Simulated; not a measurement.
**C2: frequency calculation**

System: C2, SMILES [C]#[C].
Method: PBE/def2-SVP, RKS.

The geometry was optimised with PBE/def2-SVP. Figures and captions count atoms from 1; the log counts them from 0 in places.

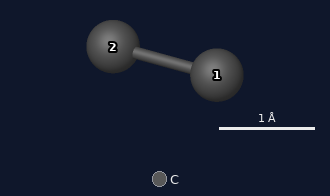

Figure 1. The structure as given in the input (ball-and-stick view, seen at a tilt; atoms are numbered from 1 in the order of the input). Bond lengths as drawn: C–C 1.27 Å.

**Results in brief**

- outcome: converged
- total energy: −75.734392 hartree
- basis functions: 28
- largest force: 0.000 eV/Å
- zero-point energy: 0.004261 hartree
- dipole moment: 0.00 D
- wavenumbers, lowest and highest: 1871 cm⁻¹
- hardware: 1 thread of Arm Neoverse V1, 24 GiB of memory available, shared host
- wall time: 1.2 s
- peak memory: 0.082 GiB

**The input**
```yaml
crystal:
  periodic: [false, false, false]
  atoms:
    - {symbol: C, position_ang: [-0.000000, -0.000000, -0.052986]}
    - {symbol: C, position_ang: [0.000000, 0.000000, 1.213746]}
basis:
  gaussian: {orbitals: def2-SVP}
hamiltonian: {xc: {name: PBE}}
phonons: {temperatures: {t_min: 298.15, t_max: 298.15, t_step: 1}}
```

Launch command:
```bash
dft run job.yaml --threads 1 --pin off --max-ram 3480MiB --events-out events.jsonl --progress --plain --runs-dir runs
```

**The program's output**
```
Functional definition: PBE
  name "PBE"
  parameter kappa = 0.804
  parameter beta = 0.06672455060314922
  exchange = pbe_x(kappa = kappa, mu = beta*pi^2/3)
  correlation = pbe_c(beta = beta)
316 factors; their error is unknown
mean field evaluation 1: about -2058.8761 eV, gradient 2.6e1 eV
mean field evaluation 2: about -2056.7784 eV, gradient 2.8e1 eV
mean field evaluation 4: about -2060.8450 eV, gradient 1.8e0 eV
mean field evaluation 8: about -2060.8449 eV, gradient 1.8e0 eV
mean field evaluation 16: about -2058.3158 eV, gradient 1.4e1 eV
mean field -2060.83777494 eV, -75.7343913430 hartree, gradient 2.2e-6 eV, S^2 0.000000; 1 other end points of the search recorded, 0 dependent functions left out
the calculation of the forces begins
reference -2060.83779054 eV, -75.7343919163 hartree; 6, 6 occupied and 22, 22 virtual orbitals, 316 factors
these checks for a lower state are left out or cut short: stability, starts, cluster_reference, orbital_swaps, neighbouring_geometries, increment
316 factors; their error is unknown
mean field -2060.83777494 eV, -75.7343913429 hartree, gradient 1.0e-6 eV, S^2 0.000000; 0 other end points of the search recorded, 0 dependent functions left out
the calculation of the forces begins
reference -2060.83779054 eV, -75.7343919163 hartree; 6, 6 occupied and 22, 22 virtual orbitals, 316 factors
these checks for a lower state are left out or cut short: stability, starts, cluster_reference, orbital_swaps, neighbouring_geometries, increment
316 factors; their error is unknown
mean field evaluation 32: about -2060.8378 eV, gradient 2.4e-5 eV
mean field -2060.83777494 eV, -75.7343913429 hartree, gradient 1.0e-6 eV, S^2 0.000000; 0 other end points of the search recorded, 0 dependent functions left out
the calculation of the forces begins
reference -2060.83779054 eV, -75.7343919163 hartree; 6, 6 occupied and 22, 22 virtual orbitals, 316 factors
these checks for a lower state are left out or cut short: stability, starts, cluster_reference, orbital_swaps, neighbouring_geometries, increment
316 factors; their error is unknown
mean field -2060.83777494 eV, -75.7343913429 hartree, gradient 1.0e-6 eV, S^2 0.000000; 0 other end points of the search recorded, 0 dependent functions left out
the calculation of the forces begins
reference -2060.83779054 eV, -75.7343919163 hartree; 6, 6 occupied and 22, 22 virtual orbitals, 316 factors
these checks for a lower state are left out or cut short: stability, starts, cluster_reference, orbital_swaps, neighbouring_geometries, increment
316 factors; their error is unknown
mean field -2060.83777494 eV, -75.7343913429 hartree, gradient 1.0e-6 eV, S^2 0.000000; 0 other end points of the search recorded, 0 dependent functions left out
the calculation of the forces begins
reference -2060.83779054 eV, -75.7343919163 hartree; 6, 6 occupied and 22, 22 virtual orbitals, 316 factors
these checks for a lower state are left out or cut short: stability, starts, cluster_reference, orbital_swaps, neighbouring_geometries, increment
316 factors; their error is unknown
mean field -2060.83753216 eV, -75.7343824212 hartree, gradient 4.4e-7 eV, S^2 0.000000; 0 other end points of the search recorded, 0 dependent functions left out
the calculation of the forces begins
reference -2060.83754777 eV, -75.7343829947 hartree; 6, 6 occupied and 22, 22 virtual orbitals, 316 factors
these checks for a lower state are left out or cut short: stability, starts, cluster_reference, orbital_swaps, neighbouring_geometries, increment
316 factors; their error is unknown
mean field evaluation 64: about -2060.8375 eV, gradient 5.2e-7 eV
mean field -2060.83753478 eV, -75.7343825173 hartree, gradient 4.3e-7 eV, S^2 0.000000; 0 other end points of the search recorded, 0 dependent functions left out
the calculation of the forces begins
reference -2060.83755038 eV, -75.7343830905 hartree; 6, 6 occupied and 22, 22 virtual orbitals, 316 factors
Total energy: -2060.83779054 eV, -75.7343919163 hartree
Atom 0 at    -0.000000    -0.000000    -0.052986 Å, force    -0.000000    -0.000000    -0.000036 eV/Å
Atom 1 at     0.000000     0.000000     1.213746 Å, force     0.000000     0.000000     0.000036 eV/Å
Dipole moment:    -0.000000     0.000000    -0.000000 e Å
Vibrations: 1870.52 cm⁻¹, zero-point energy 0.115957 eV
```
